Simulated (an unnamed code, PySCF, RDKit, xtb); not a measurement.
**ZrN2H4F2: which of the isomers drawn lies lowest?**

A sample of isomers of ZrN2H4F2 is drawn. Aim: find which of them has the lowest free energy at 298.15 K, then its properties. The sample is small against all isomers, and the most stable one of this formula need not be in it. One structure proposed beforehand is put among the starts (marked given), to see whether the search confirms or beats it.

The funnel: GFN2-xTB relaxations, single points with a density functional, relaxations at PBE0-D4/def2-SVP, harmonic vibrations, and a last energy at a higher level. All values are calculated.

1 further run of the same task is left out (it didn't finish).

### Step 1. Candidates

Isomers were drawn by moving bonds and hydrogen atoms under normal valences; this is a sample, not all of them. O–O, O–halogen and N–halogen bonds and N–N–N chains are not drawn. That gives 1 candidate.

| label | SMILES | spin |
| --- | --- | --- |
| c758 | [NH2][Zr]([NH2])([F])[F] | singlet |

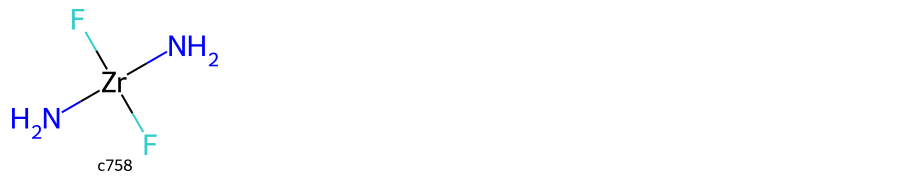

Structural formulas of the candidates.

Candidates are built by distance geometry, with a force field where one applies, in up to four conformers (letters a to d). 6 more come from a given structure, shaken or with two atoms exchanged.

### Step 2. First filter: tight binding

All 10 starts are relaxed the same way. One of them, c884 (given structure with two atoms exchanged), in full:

start.xyz reads:

```xyz
9
c884
F     -1.437840     0.989170    -0.500170
F      1.836470     1.416550    -0.431040
N      0.556000    -1.045210    -1.862980
N      0.643720    -0.896140     1.234850
Zr     0.411490     0.185980    -0.453830
H     -1.966430     1.326510     0.309050
H     -2.124050     0.655090    -1.186670
H      0.548220    -1.917860     1.166510
H      1.532410    -0.714100     1.724290
```

On the command line:

```
xtb start.xyz --gfn 2 --opt --uhf 2
```

What it wrote (excerpt; [...] marks lines left out):

```text
* xtb version 6.7.1
[...]
          :  # basis functions                  30          :
[...]
          :  # electrons                        32          :
[...]
          :  Hamiltonian                  GFN2-xTB          :
[...]
          :  net charge                          0          :
          :  unpaired electrons                  2          :
[...]
   *** convergence criteria satisfied after 27 iterations ***
[...]
   *** GEOMETRY OPTIMIZATION CONVERGED AFTER 78 ITERATIONS ***
[...]
   *** convergence criteria satisfied after 3 iterations ***
[...]
         ::                     SUMMARY                     ::
         :::::::::::::::::::::::::::::::::::::::::::::::::::::
         :: total energy             -18.920217113955 Eh    ::
         :: gradient norm              0.000195325774 Eh/a0 ::
         :: HOMO-LUMO gap              2.329452344550 eV    ::
         ::.................................................::
         :: SCC energy               -18.993594346686 Eh    ::
         :: -> isotropic ES            0.071481369886 Eh    ::
         :: -> anisotropic ES          0.002523377443 Eh    ::
         :: -> anisotropic XC         -0.002757531804 Eh    ::
         :: -> dispersion             -0.004228205274 Eh    ::
         :: repulsion energy           0.073377232731 Eh    ::
         :: add. restraining           0.000000000000 Eh    ::
         :: total charge              -0.000000000001 e     ::
         :::::::::::::::::::::::::::::::::::::::::::::::::::::
[...]
        17        1.0001           -0.3608372              -9.8189 (HOMO)
        18                         -0.2752314              -7.4894 (LUMO)
[...]
     #   Z          covCN         q      C6AA      α(0)
     1   9          0.962    -0.500    14.845     4.553
     2   9          1.352    -0.402    13.537     4.348
     3   7          0.750    -0.412    31.741     8.240
     4   7          2.467    -0.467    32.385     8.451
     5  40          4.388     1.106   100.987    24.181
     6   1          1.779     0.553     0.275     0.819
     7   1          0.850    -0.266    17.612     6.577
     8   1          0.872     0.192     1.145     1.675
     9   1          0.884     0.196     1.126     1.661
[...]
     #   Z sym  total        # sym  WBO       # sym  WBO       # sym  WBO
 ---------------------------------------------------------------------------
     1   9      0.893 --     5      0.560     6      0.191
     2   9      1.015 --     6      0.471     5      0.409
     3   7      1.737 --     5      1.283     4      0.373
     4   7      3.082 --     8      0.904     9      0.903     5      0.819
                             3      0.373
     5  40      3.981 --     3      1.283     4      0.819     7      0.778
                             1      0.560     2      0.409
     6   1      0.694 --     2      0.471     1      0.191
     7   1      0.892 --     5      0.778
     8   1      0.963 --     4      0.904
     9   1      0.962 --     4      0.903
 ---------------------------------------------------------------------------
[...]
molecular dipole:
                 x           y           z       tot (Debye)
 q only:       -0.491      -0.195       0.373
   full:       -0.900       0.217       0.644       2.867
molecular quadrupole (traceless):
[...]
          | TOTAL ENERGY              -18.920217113955 Eh   |
          | GRADIENT NORM               0.000195325774 Eh/α |
          | HOMO-LUMO GAP               2.329452344550 eV   |
           -------------------------------------------------
[...]
```

### Step 3. Distinct minima at GFN2-xTB

10 of the 10 relaxations converged; 4 ended on a minimum already found. 6 distinct structures remain:

| label | start | SMILES after | spin | energy (kcal/mol) |
| --- | --- | --- | --- | --- |
| c758c | drawn | [NH2][Zr]([NH2])([F])[F] | singlet | 0.0 |
| c758b | drawn | [NH2][Zr]([NH2])([F])[F] | singlet | 0.0 |
| c758d | drawn | [NH2][Zr]([NH2])([F])[F] ‡ | singlet | 0.0 |
| c097 | altered | [NH2][N][ZrH2]([F])[F] ‡ | singlet | 19.1 |
| c311 | altered | [NH2][N][ZrH2]([F])[F] ‡ | triplet | 44.8 |
| c884 | altered | [N][ZrH]1([NH2])([F])[H][F]1 ‡ | triplet | 138.0 |

‡ marks the bonded skeleton alone, with all bonds drawn single: no Lewis structure was assigned that passes a check against the bond lengths.

GFN2-xTB has no spin polarisation, so it can't rank spin states and is rough for open shells.

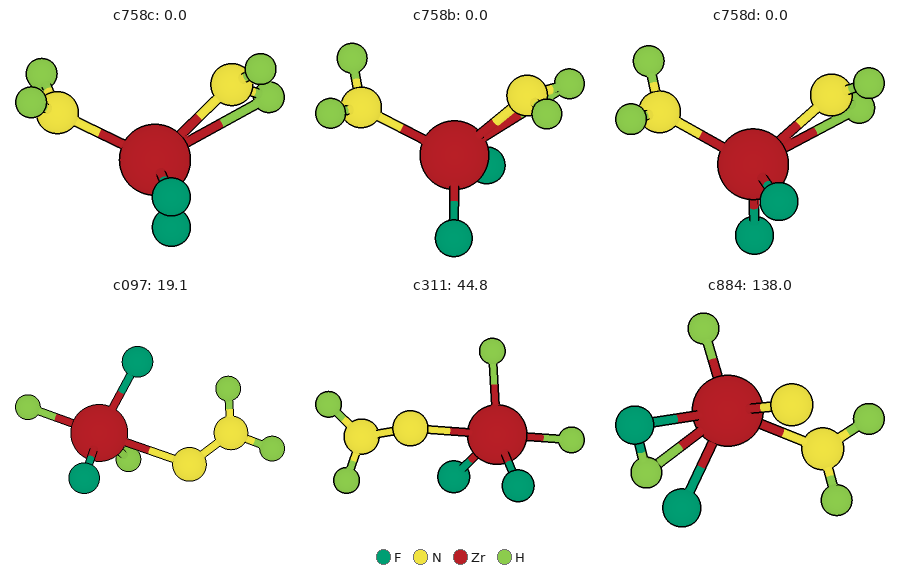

The 6 lowest minima that did not fall apart, with their GFN2-xTB energies in kcal/mol.

### Step 4. Single points on the low minima

A choice of the minima (the low ones first, few conformers of a pattern, up to a cap) and the lowest that fell apart get a single point at r2SCAN-D4/def2-SVP on the tight-binding geometry, and one at HF/STO-3G for comparison. The lowest singlets are also tried as triplets at the same geometry (label ending in t). The first, c758c:

input.yaml reads:

```yaml
crystal:
  periodic: [false, false, false]
  atoms:
    - symbol: F
      position_ang: [-1.003249, -1.444157, 2.367126]
    - symbol: F
      position_ang: [0.277102, -0.147051, -0.186500]
    - symbol: "N"
      position_ang: [1.676971, -2.503553, 1.233449]
    - symbol: "N"
      position_ang: [1.538389, 0.391308, 2.806330]
    - symbol: Zr
      position_ang: [0.569603, -0.842723, 1.537665]
    - symbol: H
      position_ang: [1.808237, -2.748675, 0.241640]
    - symbol: H
      position_ang: [1.375042, -3.362876, 1.712519]
    - symbol: H
      position_ang: [1.260334, 0.427102, 3.794069]
    - symbol: H
      position_ang: [2.540531, 0.602727, 2.772683]
basis:
  gaussian:
    orbitals: def2-SVP
output: {orbitals: {seedname: orbitals}}
hamiltonian:
  xc: {name: r2SCAN}
  dispersion: d4
scf:
  lower_state_search: "off"
```

On the command line:

```
dft run input.yaml --threads 2 --pin off --max-ram 5220MiB --events-out events.jsonl --progress --plain --runs-dir runs
```

What it wrote (excerpt; [...] marks lines left out):

```text
Warning: RAYON_NUM_THREADS=2 ignored (pool sized by the plan → 2); use --threads N
Functional definition: r2SCAN
  name "r2SCAN"
[...]
1150 factors; their error is unknown
[...]
mean field -9756.04761487 eV, -358.5281369600 hartree, gradient 9.3e-6 eV, S^2 0.000000; 0 other end points of the search recorded, 0 dependent functions left out
reference -9756.04764835 eV, -358.5281381904 hartree; 24, 24 occupied and 83, 83 virtual orbitals, 1150 factors
Total energy: -9756.08932924 eV, -358.5296699348 hartree
Checks for a lower state left out: stability, starts, cluster_reference, orbital_swaps, neighbouring_geometries, increment
```

It took 2.4 s on 2 threads of Arm Neoverse V1, shared host.

Relative energies in kcal/mol, each column from its lowest structure that stays in one piece:

| label | SMILES | spin | GFN2-xTB | HF/STO-3G | r2SCAN-D4/def2-SVP |
| --- | --- | --- | --- | --- | --- |
| c758d | [NH2][Zr]([NH2])([F])[F] ‡ | singlet | 0.0 | 0.0 | 0.0 |
| c758c | [NH2][Zr]([NH2])([F])[F] | singlet | 0.0 | 0.3 | 0.8 |
| c758b | [NH2][Zr]([NH2])([F])[F] | singlet | 0.0 | 0.6 | 1.3 |
| c758ct | [NH2][Zr]([NH2])([F])[F] | triplet | – | – | 115.9 |
| c758dt | [NH2][Zr]([NH2])([F])[F] ‡ | triplet | – | – | 119.3 |
| c097 | [NH2][N][ZrH2]([F])[F] ‡ | singlet | 19.1 | 122.8 | 122.9 |
| c311 | [NH2][N][ZrH2]([F])[F] ‡ | triplet | 44.8 | 116.0 | 144.9 |

‡ marks the bonded skeleton alone, with all bonds drawn single: no Lewis structure was assigned that passes a check against the bond lengths.

### Step 5. Refinement at PBE0-D4/def2-SVP

3 candidates are relaxed at PBE0-D4/def2-SVP (chosen among the lowest in one piece). The first, c758c:

input.yaml reads:

```yaml
crystal:
  periodic: [false, false, false]
  atoms:
    - {symbol: F, position_ang: [-1.003249, -1.444157, 2.367126]}
    - {symbol: F, position_ang: [0.277102, -0.147051, -0.186500]}
    - {symbol: N, position_ang: [1.676971, -2.503553, 1.233449]}
    - {symbol: "N", position_ang: [1.538389, 0.391308, 2.806330]}
    - {symbol: Zr, position_ang: [0.569603, -0.842723, 1.537665]}
    - {symbol: H, position_ang: [1.808237, -2.748675, 0.241640]}
    - {symbol: H, position_ang: [1.375042, -3.362876, 1.712519]}
    - {symbol: H, position_ang: [1.260334, 0.427102, 3.794069]}
    - {symbol: H, position_ang: [2.540531, 0.602727, 2.772683]}
basis:
  gaussian: {orbitals: def2-SVP}
hamiltonian: {xc: {name: PBE0}, dispersion: d4}
scf: {lower_state_search: "off"}
relax: {f_tol: 0.003}
```

On the command line:

```
dft run input.yaml --threads 2 --pin off --max-ram 5220MiB --events-out events.jsonl --progress --plain --runs-dir runs
```

What it wrote (excerpt; [...] marks lines left out):

```text
Warning: RAYON_NUM_THREADS=2 ignored (pool sized by the plan → 2); use --threads N
[...]
Functional definition: PBE0
  name "PBE0"
[...]
1170 factors; integrals over basis functions are off by at most 4.9e-4 eV
[...]
mean field -9750.27921576 eV, -358.3161522024 hartree, gradient 1.0e-6 eV, S^2 0.000000; 0 other end points of the search recorded, 0 dependent functions left out
[...]
reference -9750.27928147 eV, -358.3161546174 hartree; 24, 24 occupied and 83, 83 virtual orbitals, 1170 factors
relax step   1: F+E_penalty+E_count = -9750.42310559 eV  Δ(F+E_penalty+E_count) = +0.000e0 eV  max|allowed force component| = 9.747e-1 eV/Å  Δτ_max = 0.0000 Å  (18 SCF iters, accepted)
[...]
relax step   4: F+E_penalty+E_count = -9750.70854137 eV  Δ(F+E_penalty+E_count) = -7.862e-2 eV  max|allowed force component| = 1.692e-1 eV/Å  Δτ_max = 0.1996 Å  (20 SCF iters, accepted)
[...]
Atom 0 at    -1.138338    -1.446946     2.523246 Å, force     0.000476    -0.000034     0.000129 eV/Å
Atom 1 at     0.043585     0.083124     0.004697 Å, force     0.000318    -0.000060     0.000191 eV/Å
Atom 2 at     1.573266    -2.555438     1.120983 Å, force    -0.000785     0.000964     0.000304 eV/Å
Atom 3 at     1.583856     0.210928     2.806355 Å, force    -0.001295    -0.000798    -0.001077 eV/Å
Atom 4 at     0.451967    -0.936262     1.578424 Å, force     0.001206    -0.000405     0.000117 eV/Å
Atom 5 at     2.167873    -2.655604     0.299860 Å, force    -0.000065     0.000082     0.000152 eV/Å
Atom 6 at     1.554013    -3.450374     1.607346 Å, force    -0.000059     0.000304     0.000035 eV/Å
Atom 7 at     1.279435     1.098973     3.202286 Å, force     0.000418    -0.000118     0.000245 eV/Å
Atom 8 at     2.527303     0.023701     3.135784 Å, force    -0.000215     0.000066    -0.000095 eV/Å
Dipole moment:     0.559199    -0.199154     0.141328 e Å
Checks for a lower state left out: stability, starts, cluster_reference, orbital_swaps, neighbouring_geometries, increment
```

It took 36 s on 2 threads of Arm Neoverse V1, shared host.

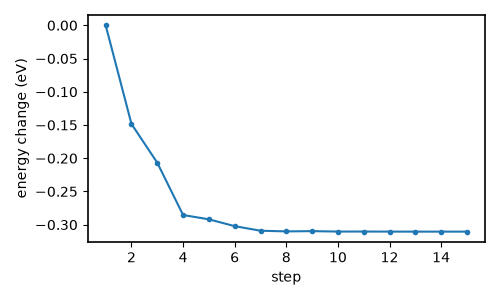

Energy along the run, all evaluated steps.

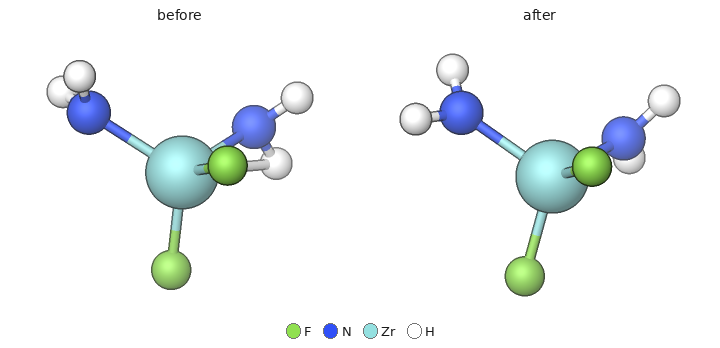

Before and after, at one scale.

After the run. Bond lengths: F1–Zr5 1.919 Å, F2–Zr5 1.919 Å, N3–Zr5 2.022 Å, N4–Zr5 2.026 Å, N3–H6 1.019 Å, N3–H7 1.019 Å, N4–H8 1.019 Å, N4–H9 1.017 Å. Some angles: F1–Zr5–F2 111.6°, F1–Zr5–N3 111.0°, F1–Zr5–N4 108.4°, F2–Zr5–N3 111.0°, F2–Zr5–N4 108.4°, N3–Zr5–N4 106.3°, Zr5–N3–H6 125.8°, Zr5–N3–H7 125.8°, Zr5–N4–H8 124.2°, Zr5–N4–H9 127.6°.

### Step 6. The relaxed candidates

| label | spin | r2SCAN-D4/def2-SVP (kcal/mol) | PBE0-D4/def2-SVP, relaxed (kcal/mol) | time | note |
| --- | --- | --- | --- | --- | --- |
| c758b | singlet | 1.3 | 0.0 | 46 s | same minimum as c758c |
| c758c | singlet | 0.8 | 0.0 | 36 s |  |
| c758d | singlet | 0.0 | 0.0 | 34 s | same minimum as c758c |

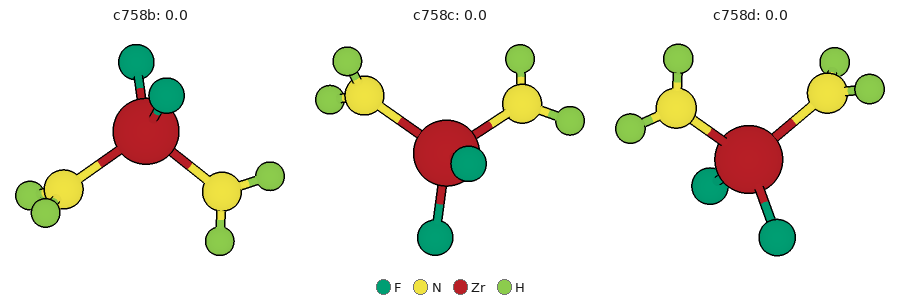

The relaxed structures, with energies at PBE0-D4/def2-SVP in kcal/mol.

### Step 7. Harmonic analysis of the finalists

The lowest few in one piece go on as finalists. Harmonic vibrations at PBE0-D4/def2-SVP test each finalist and give the zero-point energy and the thermal terms. The first, c758c:

input.yaml reads:

```yaml
crystal:
  periodic: [false, false, false]
  atoms:
    - {symbol: F, position_ang: [-1.138338, -1.446946, 2.523246]}
    - {symbol: F, position_ang: [0.043585, 0.083124, 0.004697]}
    - {symbol: N, position_ang: [1.573266, -2.555438, 1.120983]}
    - {symbol: N, position_ang: [1.583856, 0.210928, 2.806355]}
    - {symbol: Zr, position_ang: [0.451967, -0.936262, 1.578424]}
    - {symbol: H, position_ang: [2.167873, -2.655604, 0.299860]}
    - {symbol: H, position_ang: [1.554013, -3.450374, 1.607346]}
    - {symbol: H, position_ang: [1.279435, 1.098973, 3.202286]}
    - {symbol: H, position_ang: [2.527303, 0.023701, 3.135784]}
basis:
  gaussian:
    orbitals: def2-SVP
hamiltonian:
  xc: pbe0
  dispersion: d4
scf:
  lower_state_search: off
phonons: {}
```

On the command line:

```
dft run input.yaml --threads 2 --pin off --max-ram 5220MiB --events-out events.jsonl --progress --plain --runs-dir runs
```

What it wrote (excerpt; [...] marks lines left out):

```text
Warning: RAYON_NUM_THREADS=2 ignored (pool sized by the plan → 2); use --threads N
[... 2 set-up lines as earlier in the session ...]
[...]
1169 factors; integrals over basis functions are off by at most 3.3e-4 eV
[...]
mean field -9750.59078984 eV, -358.3276023387 hartree, gradient 4.4e-6 eV, S^2 0.000000; 0 other end points of the search recorded, 0 dependent functions left out
[...]
reference -9750.59085489 eV, -358.3276047295 hartree; 24, 24 occupied and 83, 83 virtual orbitals, 1169 factors
[...]
1169 factors; integrals over basis functions are off by at most 3.3e-4 eV
mean field -9750.59070212 eV, -358.3275991151 hartree, gradient 1.7e-6 eV, S^2 0.000000; 0 other end points of the search recorded, 0 dependent functions left out
[...]
reference -9750.59076716 eV, -358.3276015053 hartree; 24, 24 occupied and 83, 83 virtual orbitals, 1169 factors
[...]
1169 factors; integrals over basis functions are off by at most 3.3e-4 eV
[...]
Atom 2 at     1.573266    -2.555438     1.120983 Å, force    -0.000731     0.000978     0.000331 eV/Å
Atom 3 at     1.583856     0.210928     2.806355 Å, force    -0.001242    -0.000801    -0.001114 eV/Å
Atom 4 at     0.451967    -0.936262     1.578424 Å, force     0.001063    -0.000584    -0.000030 eV/Å
Atom 5 at     2.167873    -2.655604     0.299860 Å, force    -0.000050     0.000087     0.000152 eV/Å
Atom 6 at     1.554013    -3.450374     1.607346 Å, force    -0.000053     0.000327     0.000034 eV/Å
Atom 7 at     1.279435     1.098973     3.202286 Å, force     0.000397    -0.000109     0.000248 eV/Å
Atom 8 at     2.527303     0.023701     3.135784 Å, force    -0.000249     0.000070    -0.000105 eV/Å
Dipole moment:     0.559201    -0.199155     0.141329 e Å
Vibrations: 100.11 151.83 152.25 161.86 169.31 232.35 251.43 458.77 468.05 483.56 506.39 653.64 660.14 675.08 681.72 1501.69 1503.94 3560.16 3566.70 3652.39 3663.12 cm⁻¹, zero-point energy 1.441595 eV
Checks for a lower state left out: stability, starts, cluster_reference, orbital_swaps, neighbouring_geometries, increment
```

Run time: 1.9 min. Hardware: 2 threads of Arm Neoverse V1, shared host.

### Step 8. Thermal terms of the finalists

At 298.15 K and 1 atm, ideal gas, rigid rotor and harmonic oscillator:

| label | SMILES | spin | point group | lowest mode (cm⁻¹) | zero-point (kcal/mol) | G − E (kcal/mol) |
| --- | --- | --- | --- | --- | --- | --- |
| c758c | [NH2][Zr]([NH2])([F])[F] | singlet | Cs | 100 | 33.2 | 12.4 |

### Step 9. Last filter: a higher level

Each finalist gets a single point at CCSD(T)/def2-SVP + MP2/def2-TZVPP - MP2/def2-SVP.

c758c, CCSD(T)/def2-SVP:

input.yaml reads:

```yaml
crystal:
  periodic: [false, false, false]
  atoms:
    - {symbol: F, position_ang: [-1.138338, -1.446946, 2.523246]}
    - {symbol: F, position_ang: [0.043585, 0.083124, 0.004697]}
    - {symbol: "N", position_ang: [1.573266, -2.555438, 1.120983]}
    - {symbol: "N", position_ang: [1.583856, 0.210928, 2.806355]}
    - {symbol: Zr, position_ang: [0.451967, -0.936262, 1.578424]}
    - {symbol: H, position_ang: [2.167873, -2.655604, 0.299860]}
    - {symbol: H, position_ang: [1.554013, -3.450374, 1.607346]}
    - {symbol: H, position_ang: [1.279435, 1.098973, 3.202286]}
    - {symbol: H, position_ang: [2.527303, 0.023701, 3.135784]}
basis:
  gaussian:
    orbitals: def2-SVP
correlation:
  method: ccsd_t
  frozen_orbitals: {Zr: 0, F: 1, H: 0, "N": 1}
```

On the command line:

```
dft run input.yaml --threads 2 --pin off --max-ram 5220MiB --events-out events.jsonl --progress --plain --runs-dir runs
```

What it wrote (excerpt; [...] marks lines left out):

```text
Warning: RAYON_NUM_THREADS=2 ignored (pool sized by the plan → 2); use --threads N
Functional definition: HF
  name "HF"
[...]
1077 factors; integrals over basis functions are off by at most 1.1e-3 eV
[...]
mean field -9704.52091903 eV, -356.6345658138 hartree, gradient 2.8e-6 eV, S^2 0.000000; 0 other end points of the search recorded, 0 dependent functions left out
4 core orbitals not correlated: weight in the atoms' cores, before any rotation towards them, 1.000 or more for the frozen orbitals, at most 0.000 for the correlated occupied ones
reference -9704.52091903 eV, -356.6345658138 hartree; 20, 20 occupied and 83, 83 virtual orbitals, 1077 factors
second order -26.39145621 eV of doubles, -0.00000000 eV of singles
cycle   1  -26.01985659 eV  change    3.7e-1 eV  update   1.6e-1
[...]
cycle  10  -26.86894666 eV  change   -2.9e-5 eV  update   2.0e-5
perturbative correction -0.73283297 eV, -0.0269311149 hartree
Total energy: -9732.12269866 eV, -357.6489125059 hartree
```

Run time: 19 s. Hardware: 2 threads of Arm Neoverse V1, shared host; peak memory 0.61 GiB.

### Step 10. c758c at MP2/def2-TZVPP

input.yaml: that of step 9 with these lines changed.

```diff
@@ -6,3 +6,3 @@
     - {symbol: "N", position_ang: [1.573266, -2.555438, 1.120983]}
-    - {symbol: "N", position_ang: [1.583856, 0.210928, 2.806355]}
+    - {symbol: N, position_ang: [1.583856, 0.210928, 2.806355]}
     - {symbol: Zr, position_ang: [0.451967, -0.936262, 1.578424]}
@@ -13,6 +13,4 @@
 basis:
-  gaussian:
-    orbitals: def2-SVP
-correlation:
-  method: ccsd_t
-  frozen_orbitals: {Zr: 0, F: 1, H: 0, "N": 1}
+  gaussian: {orbitals: def2-TZVPP}
+total_charge: 0
+correlation: {method: mp2, frozen_orbitals: {Zr: 0, F: 1, H: 0, "N": 1}}
```

On the command line:

```
dft run input.yaml --threads 2 --pin off --max-ram 5220MiB --events-out events.jsonl --progress --plain --runs-dir runs
```

What it wrote:

```text
Warning: RAYON_NUM_THREADS=2 ignored (pool sized by the plan → 2); use --threads N
[... 2 set-up lines as earlier in the session ...]
  exchange = exact_x
  correlation = 0
1480 factors; integrals over basis functions are off by at most 8.2e-4 eV
mean field evaluation 1: about -9707.0892 eV, gradient 6.9e1 eV
mean field evaluation 2: about -9707.1861 eV, gradient 6.9e1 eV
mean field evaluation 4: about -9715.3818 eV, gradient 3.4e0 eV
mean field evaluation 8: about -9715.4573 eV, gradient 4.1e-1 eV
mean field evaluation 16: about -9715.4578 eV, gradient 1.7e-6 eV
mean field -9715.45779517 eV, -357.0364885987 hartree, gradient 1.7e-6 eV, S^2 0.000000; 0 other end points of the search recorded, 0 dependent functions left out
4 core orbitals not correlated: weight in the atoms' cores, before any rotation towards them, 1.000 or more for the frozen orbitals, at most 0.000 for the correlated occupied ones
reference -9715.45779517 eV, -357.0364885987 hartree; 20, 20 occupied and 212, 212 virtual orbitals, 1480 factors
second order -35.05793999 eV of doubles, -0.00000000 eV of singles
Total energy: -9750.51573516 eV, -358.3248441300 hartree
```

It took 5.1 s on 2 threads of Arm Neoverse V1, shared host.

[end of part 1 of 2]
